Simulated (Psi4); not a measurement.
**CH4NO (SMILES CN[O]) at UPBE0/aug-cc-pVDZ**

What is the vertical ionisation energy of CH4NO at UPBE0/aug-cc-pVDZ? 

The calculation is run with Psi4 1.11.

1 further run of the same task is left out (set aside as unsound or not needed).

## Step 1: The structure to begin with

CH4NO has 7 atoms, charge 0, and is taken as a doublet. As SMILES, `CN[O]`. Geometry: relaxed at GFN2-xTB.

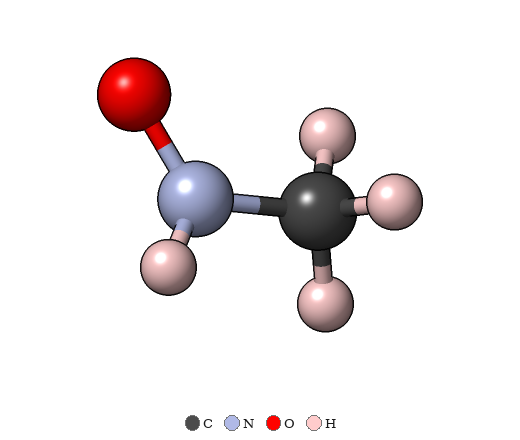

The structure, seen from a chosen angle (carbon dark grey, nitrogen light blue, oxygen red, hydrogen pink).

## Step 2: Energy and gradient at UPBE0/aug-cc-pVDZ

ch4no.xyz reads:

```xyz
7
CH4NO
C      0.325120     0.313760    -0.429440
N     -0.331860    -0.473290     0.571570
O     -1.506630    -0.939540     0.409460
H      0.223300     1.385940    -0.226040
H     -0.134590     0.093780    -1.391340
H      1.386710     0.063100    -0.455700
H      0.037950    -0.443760     1.521490
```

ch4no.py reads:

```python
import psi4

psi4.set_memory(1600000000)
psi4.set_num_threads(1)
psi4.core.set_output_file('output.dat', False)

with open('ch4no.xyz') as f:
    atoms = ''.join(f.readlines()[2:])
geom = psi4.geometry('0 2\n' + atoms + 'symmetry c1')

psi4.set_options({
    'reference': 'uks',
    'puream': True,
    'e_convergence': 1e-09,
    'd_convergence': 1e-08,
    'scf_type': 'pk',
    'dft_radial_points': 99,
    'dft_spherical_points': 590,
    'maxiter': 200,
})

E, wfn = psi4.gradient("pbe0/aug-cc-pVDZ", return_wfn=True)
psi4.oeprop(wfn, "QUADRUPOLE", "LOWDIN_CHARGES", "WIBERG_LOWDIN_INDICES", title="PBE0")
print('gradient / Eh bohr^-1')
print(E.np.round(6))
print(f'energy = {wfn.energy():.10f} Eh')
```

Run with:

```sh
$ python ch4no.py
```

output.dat:

```text
[...]
  Running in c1 symmetry.
[...]
  Nuclear repulsion =   76.794418465859195
[...]
  Multiplicity = 2
[...]
  Nalpha       = 13
  Nbeta        = 12
[...]
    Number of basis functions: 105
[...]
   @UKS iter   1:  -170.04234795954295   -3.12762e-01   5.98081e-03 ADIIS/DIIS
[...]
   @UKS iter  14:  -170.24198204322252   -1.05160e-11   5.64600e-09 DIIS
[...]
   @S^2 Observed:                7.550983547E-01
[...]
  @UKS Final Energy:  -170.24198204322252
   => Energetics <=
    Nuclear Repulsion Energy =             76.7944184658591951
    One-Electron Energy =                -383.2926474854636467
    Two-Electron Energy =                 153.0904587799821570
    DFT Exchange-Correlation Energy =     -16.8342118036002582
    Empirical Dispersion Energy =           0.0000000000000000
    VV10 Nonlocal Energy =                  0.0000000000000000
    Total Energy =                       -170.2419820432225208
[...]
  -Total Gradient:
     Atom            X                  Y                   Z
    ------   -----------------  -----------------  -----------------
       1        0.000479396732    -0.003142765217     0.002493109005
       2        0.008038908757     0.007280334332    -0.004904853566
       3       -0.006857495056    -0.004127788233    -0.000451442343
       4        0.000725722728    -0.004443945452    -0.000399018712
       5        0.001523508341     0.001949217992     0.003499899253
       6       -0.005165082531     0.001064340346     0.000751752344
       7        0.001256372778     0.001419508169    -0.000989994758
[...]
 Multipole Moments:
 ------------------------------------------------------------------------------------
     Multipole            Electronic (a.u.)      Nuclear  (a.u.)        Total (a.u.)
 ------------------------------------------------------------------------------------
 L = 1.  Multiply by 2.5417464519 to convert [e a0] to [Debye]
 Dipole X            :         -2.1804690            3.3131453            1.1326763
 Dipole Y            :         -1.7619613            2.3951197            0.6331585
 Dipole Z            :          1.3340592           -1.2376387            0.0964205
 Magnitude           :                                                    1.3012080
 L = 2.  Multiply by 1.3450342976 to convert [e a0^2] to [Debye ang]
 Quadrupole XX       :        -75.2663295           60.4120606          -14.8542689
 Quadrupole XY       :        -36.5414111           35.9494455           -0.5919656
[...]
```

On the terminal:

```text
gradient / Eh bohr^-1
[[ 0.000479 -0.003143  0.002493]
 [ 0.008039  0.00728  -0.004905]
 [-0.006857 -0.004128 -0.000451]
 [ 0.000726 -0.004444 -0.000399]
 [ 0.001524  0.001949  0.0035  ]
 [-0.005165  0.001064  0.000752]
 [ 0.001256  0.00142  -0.00099 ]]
energy = -170.2419820432 Eh
```

It took 34 s on 1 thread of Intel Xeon 6975P-C (Granite Rapids), shared host; peak memory 0.67 GiB.

## Step 3: The singlet cation: a single-point energy at PBE0/aug-cc-pVDZ

input.in reads:

```
memory 1600 mb

molecule molecule1 {
  1 1
  C      0.325120     0.313760    -0.429440
  N     -0.331860    -0.473290     0.571570
  O     -1.506630    -0.939540     0.409460
  H      0.223300     1.385940    -0.226040
  H     -0.134590     0.093780    -1.391340
  H      1.386710     0.063100    -0.455700
  H      0.037950    -0.443760     1.521490
  symmetry c1
}

set basis aug-cc-pVDZ
set puream true
set e_convergence 1e-09
set d_convergence 1e-08
set scf_type pk
set dft_radial_points 99
set dft_spherical_points 590

e_tot, wfn = energy("pbe0", return_wfn=True)
oeprop(wfn, "DIPOLE", "QUADRUPOLE", "LOWDIN_CHARGES", title="PBE0")
```

Run with:

```sh
$ psi4 -i input.in -o input.out -n 1
```

input.out:

```text
[...]
  Running in c1 symmetry.
[...]
  Nuclear repulsion =   76.794418465859195
[...]
  Multiplicity = 1
[...]
  Nalpha       = 12
  Nbeta        = 12
[...]
    Number of basis functions: 105
[...]
   @RKS iter   1:  -169.79943501326397   -6.98488e-02   4.70326e-03 ADIIS/DIIS
[...]
   @RKS iter  12:  -169.91768174012790   -1.49214e-11   5.37097e-09 DIIS
[...]
    Orbital Energies [Eh]
    ---------------------
    Doubly Occupied:
       1A    -19.615081     2A    -14.881623     3A    -10.534058
       4A     -1.477308     5A     -1.172028     6A     -0.992819
       7A     -0.857245     8A     -0.804491     9A     -0.789699
      10A     -0.681483    11A     -0.670739    12A     -0.613634
[...]
  @RKS Final Energy:  -169.91768174012790
   => Energetics <=
    Nuclear Repulsion Energy =             76.7944184658591951
    One-Electron Energy =                -375.4425050501336045
    Two-Electron Energy =                 145.2549459761931416
    DFT Exchange-Correlation Energy =     -16.5245411320466040
    Empirical Dispersion Energy =           0.0000000000000000
    VV10 Nonlocal Energy =                  0.0000000000000000
    Total Energy =                       -169.9176817401279038
[...]
 Multipole Moments:
 ------------------------------------------------------------------------------------
     Multipole            Electronic (a.u.)      Nuclear  (a.u.)        Total (a.u.)
 ------------------------------------------------------------------------------------
 L = 1.  Multiply by 2.5417464519 to convert [e a0] to [Debye]
 Dipole X            :         -2.1193338            3.3131453            1.1938115
 Dipole Y            :         -1.7477778            2.3951197            0.6473420
 Dipole Z            :          1.4894560           -1.2376387            0.2518174
 Magnitude           :                                                    1.3811769
 L = 2.  Multiply by 1.3450342976 to convert [e a0^2] to [Debye ang]
 Quadrupole XX       :        -69.9234401           60.4120606           -9.5113795
 Quadrupole XY       :        -34.8550299           35.9494455            1.0944156
[...]
```

Run time: 18 s. Hardware: 1 thread of Intel Xeon 6975P-C (Granite Rapids), shared host; peak memory 0.67 GiB.

## Step 4: Results

At UPBE0/aug-cc-pVDZ:

| quantity | value |
| --- | --- |
| doublet CH4NO: total energy | -170.24198 Eh |
| doublet CH4NO: dipole moment | 3.31 D |
| doublet CH4NO: HOMO energy (highest over α and β) | -6.07 eV |
| doublet CH4NO: LUMO energy (lowest over α and β) | -1.34 eV |
| doublet CH4NO: ⟨S²⟩ | 0.755 |
| doublet CH4NO: largest force on an atom | 0.612 eV/Å |
| singlet cation: total energy | -169.91768 Eh |
| singlet cation: HOMO energy | -16.70 eV |
| singlet cation: LUMO energy | -11.58 eV |
| singlet cation: HOMO–LUMO gap | 5.12 eV |
| vertical ionisation energy (to the singlet cation) | 8.825 eV |

The vertical ionisation energy comes to 8.82 eV (204 kcal/mol). The largest force (doublet CH4NO) is 0.61 eV/Å: the shape isn't a stationary point for this species at this level. Only the singlet of the ionised species was computed; a triplet could lie lower.
